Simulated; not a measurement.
# Emission and its phonon sideband

A model of a colour centre with displaced harmonic modes; the modes are chosen for illustration and stand for no material. The left panel shows one vibration and how strongly an electronic transition excites it, the right one the spectrum that follows at 0 K. The transition without any vibration lies at 3.845 eV (dashed).

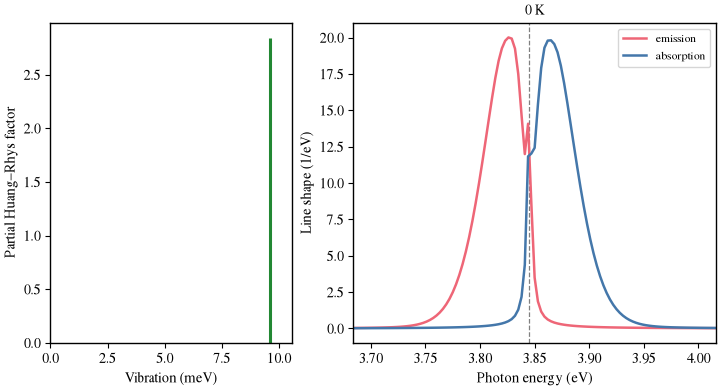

The Huang–Rhys factor is 2.84, the mean number of quanta that the transition leaves behind at low temperature, and the relaxation energy 0.03 eV. At absolute zero the zero-phonon line has a share exp(−2.84) = 0.058 of the line shape, before the factor of the photon energy that emission and absorption add; the rest makes the sideband. Emission peaks at 3.826 eV and absorption at 3.865 eV, on either side of the zero-phonon line.

Values given without a source come from calculations.

Run time: 0.1 s on 1 thread of Arm Neoverse N1, shared host (sum-sidebands (post-processing)).
